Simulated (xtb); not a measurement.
**Single-point calculation, with input and output: C2H6GaS**

System: C2H6GaS, multiplicity 4, SMILES C[CH2][Ga][SH].
Method: GFN1-xTB (xtb 6.7.1).

The geometry was optimised with GFN2-xTB.

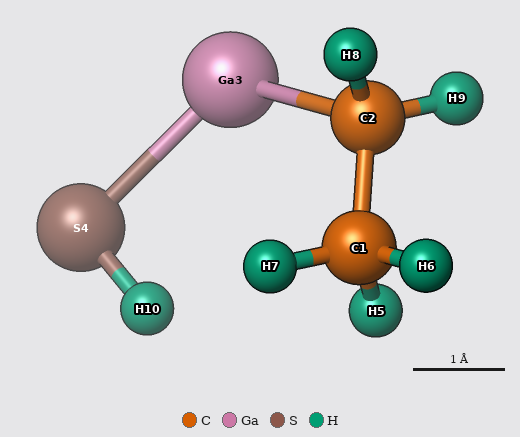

Figure 1. The input geometry (ball-and-stick view, seen at a tilt; atoms are numbered from 1 in the order of the input). Sticks mark near contacts. Bond lengths as drawn: C–C 1.52 Å, C–Ga 2.24 Å, C–H 1.09 Å, Ga–S 2.36 Å and H–S 1.33 Å.

**Input file (geo.gen)**
```
10 C
 C Ga S H
   1  1     -0.77085000      0.70468000      0.13573000
   2  1     -0.31978000     -0.46643000      0.98699000
   3  2      1.33426000     -1.59120000     -0.01485000
   4  3      2.30901000     -0.61699000     -1.93184000
   5  4     -1.15023000      0.36551000     -0.83035000
   6  4     -1.57404000      1.25587000      0.63206000
   7  4      0.05130000      1.40149000     -0.03923000
   8  4      0.06991000     -0.13175000      1.95172000
   9  4     -1.13540000     -1.17188000      1.16150000
  10  4      1.26893000      0.19951000     -2.04884000
```

**File .CHRG**
```
0
```

**File .UHF**
```
3
```

**File xcontrol**
```
$scc
   temp=2000
$end
```

Run on 1 thread of Arm Neoverse V2, 24 GiB of memory available, shared host.

Run as:
```bash
xtb --norestart --wbo --gfn1 --input xcontrol -- geo.gen > xtb.out
```

**Output**
```
* xtb version 6.7.1
   ID    Z sym.   atoms
    1    6 C      1, 2
    2   31 Ga     3
    3   16 S      4
    4    1 H      5-10

           -------------------------------------------------
          |                Calculation Setup                |
           -------------------------------------------------

          program call               : xtb --norestart --wbo --gfn1 --input xcontrol -- geo.gen
          coordinate file            : geo.gen
          omp threads                :                     1

########################################################################
[WARNING] Please study the warnings concerning your input carefully
-1- prog_main_parseArguments: The use of '--gfn1' is discouraged, please use '--gfn 1' next time
########################################################################

           -------------------------------------------------
          |                 G F N 1 - x T B                 |
           -------------------------------------------------

      * Hamiltonian:
        H0-scaling (s, p, d)           1.850000    2.250000    2.000000
        zeta-weighting                 0.000000
      * Dispersion:
        s8                             2.400000
        a1                             0.630000
        a2                             5.000000
        s9                             0.000000
      * Repulsion:
        kExp                           1.500000
        rExp                           1.000000
      * Coulomb:
        alpha                          2.000000
        third order                    atomic
        anisotropic                    false
      * Halogen bond correction:
        rad-scale                      1.300000
        damping                        0.440000

          ...................................................
          :                      SETUP                      :
          :.................................................:
          :  # basis functions                  40          :
          :  # atomic orbitals                  38          :
          :  # shells                           22          :
          :  # electrons                        23          :
          :  # halogen bonds                     0          :
          :  max. iterations                   250          :
          :  Hamiltonian                  GFN1-xTB          :
          :  restarted?                      false          :
          :  GBSA solvation                  false          :
          :  PC potential                    false          :
          :  electronic temp.         2000.0000000     K    :
          :  accuracy                    1.0000000          :
          :  -> integral cutoff          0.2500000E+02      :
          :  -> integral neglect         0.1000000E-07      :
          :  -> SCF convergence          0.1000000E-05 Eh   :
          :  -> wf. convergence          0.2000000E-04 e    :
          :  Broyden damping             0.4000000          :
          :  net charge                          0          :
          :  unpaired electrons                  3          :
          ...................................................

 iter      E             dE          RMSdq      gap      omega  full diag
   1    -12.1962765 -0.121963E+02  0.706E+00    0.75       0.0  T
   2    -12.0524962  0.143780E+00  0.503E+00    0.84       1.0  T
   3    -11.9365808  0.115915E+00  0.496E+00    0.41       1.0  T
   4    -12.3157020 -0.379121E+00  0.140E+00    0.43       1.0  T
   5    -12.3226563 -0.695431E-02  0.642E-01    0.21       1.0  T
   6    -12.3242176 -0.156130E-02  0.242E-01    0.20       1.0  T
   7    -12.3244979 -0.280280E-03  0.106E-01    0.19       1.0  T
   8    -12.3245518 -0.539161E-04  0.369E-02    0.19       1.0  T
   9    -12.3245732 -0.214051E-04  0.169E-02    0.20       1.9  T
  10    -12.3245765 -0.331293E-05  0.943E-03    0.20       3.4  T
  11    -12.3245780 -0.150336E-05  0.227E-03    0.20      14.0  T
  12    -12.3245781 -0.426649E-07  0.183E-04    0.20     172.5  T
  13    -12.3245781 -0.242933E-09  0.842E-05    0.20     375.6  T

   *** convergence criteria satisfied after 13 iterations ***

         #    Occupation            Energy/Eh            Energy/eV
      -------------------------------------------------------------
         1        2.0000           -0.8669042             -23.5897
       ...           ...                  ...                  ...
         7        2.0000           -0.5077213             -13.8158
         8        2.0000           -0.4937911             -13.4367
         9        1.9997           -0.4791898             -13.0394
        10        1.7191           -0.4339943             -11.8096
        11        1.2812           -0.4220961             -11.4858
        12        1.0000           -0.3379840              -9.1970
        13        0.6353           -0.1661234              -4.5204 (HOMO)
        14        0.3560           -0.1588544              -4.3226 (LUMO)
        15        0.0077           -0.1317956              -3.5863
        16        0.0006           -0.1159063              -3.1540
        17        0.0004           -0.1122683              -3.0550
        18        0.0001           -0.1027351              -2.7956
       ...           ...                  ...                  ...
        38                          0.6491912              17.6654
      -------------------------------------------------------------
                  HL-Gap            0.0072690 Eh            0.1978 eV
             Fermi-level           -0.2953242 Eh           -8.0362 eV

 SCC (total)                   0 d,  0 h,  0 min,  0.008 sec
 SCC setup                      ...        0 min,  0.000 sec (  0.816%)
 Dispersion                     ...        0 min,  0.000 sec (  0.367%)
 classical contributions        ...        0 min,  0.000 sec (  0.095%)
 integral evaluation            ...        0 min,  0.002 sec ( 21.389%)
 iterations                     ...        0 min,  0.003 sec ( 39.870%)
 molecular gradient             ...        0 min,  0.003 sec ( 35.811%)
 printout                       ...        0 min,  0.000 sec (  1.518%)

         :::::::::::::::::::::::::::::::::::::::::::::::::::::
         ::                     SUMMARY                     ::
         :::::::::::::::::::::::::::::::::::::::::::::::::::::
         :: total energy             -12.218355450021 Eh    ::
         :: gradient norm              0.048751201438 Eh/a0 ::
         :: HOMO-LUMO gap              0.197800094009 eV    ::
         ::.................................................::
         :: SCC energy               -12.324578087051 Eh    ::
         :: -> electrostatic           0.001600202328 Eh    ::
         :: repulsion energy           0.109654794697 Eh    ::
         :: dispersion energy         -0.003432157667 Eh    ::
         :: halogen bond corr.         0.000000000000 Eh    ::
         :: add. restraining           0.000000000000 Eh    ::
         :: total charge               0.000000000134 e     ::
         :::::::::::::::::::::::::::::::::::::::::::::::::::::

           -------------------------------------------------
          |                Property Printout                |
           -------------------------------------------------

    * Orbital Energies and Occupations

         #    Occupation            Energy/Eh            Energy/eV
      -------------------------------------------------------------
         1        2.0000           -0.8669042             -23.5897
         2        2.0000           -0.6388483             -17.3839
         3        2.0000           -0.5985172             -16.2865
         4        2.0000           -0.5413506             -14.7309
         5        2.0000           -0.5354336             -14.5699
         6        2.0000           -0.5280848             -14.3699
         7        2.0000           -0.5077213             -13.8158
         8        2.0000           -0.4937911             -13.4367
         9        1.9997           -0.4791898             -13.0394
        10        1.7191           -0.4339943             -11.8096
        11        1.2812           -0.4220961             -11.4858
        12        1.0000           -0.3379840              -9.1970
        13        0.6353           -0.1661234              -4.5204 (HOMO)
        14        0.3560           -0.1588544              -4.3226 (LUMO)
        15        0.0077           -0.1317956              -3.5863
        16        0.0006           -0.1159063              -3.1540
        17        0.0004           -0.1122683              -3.0550
        18        0.0001           -0.1027351              -2.7956
        19        0.0000           -0.0701629              -1.9092
        20        0.0000           -0.0646562              -1.7594
        21                         -0.0452969              -1.2326
        22                         -0.0421063              -1.1458
        23                         -0.0380931              -1.0366
        24                         -0.0299453              -0.8149
       ...                                ...                  ...
        38                          0.6491912              17.6654
      -------------------------------------------------------------
                  HL-Gap            0.0072690 Eh            0.1978 eV
             Fermi-level           -0.2953242 Eh           -8.0362 eV

  Mulliken/CM5 charges         n(s)   n(p)   n(d)
     1     -0.05787 -0.20693   1.019  3.039  0.000
     2     -0.06282 -0.16440   1.081  2.981  0.000
     3      0.06480  0.05451   1.634  1.072  0.229
     4     -0.09390 -0.16604   1.916  4.082  0.096
     5     -0.00850  0.04337   1.009  0.000  0.000
     6      0.03964  0.09052   0.960  0.000  0.000
     7      0.00478  0.05679   0.995  0.000  0.000
     8      0.00901  0.06265   0.991  0.000  0.000
     9      0.02141  0.07502   0.979  0.000  0.000
    10      0.08346  0.15450   0.917  0.000  0.000

Wiberg/Mayer (AO) data.
largest (>0.10) Wiberg bond orders for each atom

 ---------------------------------------------------------------------------
     #   Z sym  total        # sym  WBO       # sym  WBO       # sym  WBO
 ---------------------------------------------------------------------------
     1   6      3.966 --     2      1.065     7      0.963     5      0.959
                             6      0.933
     2   6      3.521 --     1      1.065     9      0.952     8      0.951
                             3      0.500
     3  31      1.657 --     4      0.897     2      0.500
     4  16      1.811 --     3      0.897    10      0.869
     5   1      1.036 --     1      0.959
     6   1      0.995 --     1      0.933
     7   1      1.021 --     1      0.963
     8   1      1.048 --     2      0.951
     9   1      1.026 --     2      0.952
    10   1      0.957 --     4      0.869
 ---------------------------------------------------------------------------

Topologies differ in total number of bonds
Writing topology from bond orders to xtbtopo.mol

 dipole moment from electron density (au)
     X       Y       Z
  -0.4153   0.1203   0.3414  total (Debye):    1.400

           -------------------------------------------------
          | TOTAL ENERGY              -12.218355450021 Eh   |
          | GRADIENT NORM               0.048751201438 Eh/α |
          | HOMO-LUMO GAP               0.197800094009 eV   |
           -------------------------------------------------

------------------------------------------------------------------------
------------------------------------------------------------------------
 total:
 *  cpu-time:     0 d,  0 h,  0 min,  0.013 sec
 * ratio c/w:     1.000 speedup
 SCF:
 *  cpu-time:     0 d,  0 h,  0 min,  0.008 sec
 * ratio c/w:     1.000 speedup
```

**Standard error**
```
normal termination of xtb
```

**Key numbers**

```json
{"quantity": "outcome", "value": "converged"}
{"quantity": "electrons treated", "value": "23"}
{"quantity": "total energy", "value": "−12.218355 hartree"}
{"quantity": "dispersion energy", "value": "−0.003432 hartree"}
{"quantity": "basis functions", "value": "40"}
{"quantity": "dipole moment", "value": "1.40 D"}
{"quantity": "peak memory", "value": "0.071 GiB"}
```

**Remarks**

Settings chosen away from the usual ones: method = gfn1-xtb; task = energy; x = {"etemp": 2000}; geo = {"prev": 1}; partner = multiplicity 4. These settings are looser than, or depart from, a standard set-up, so the numbers are not reference values for this system.
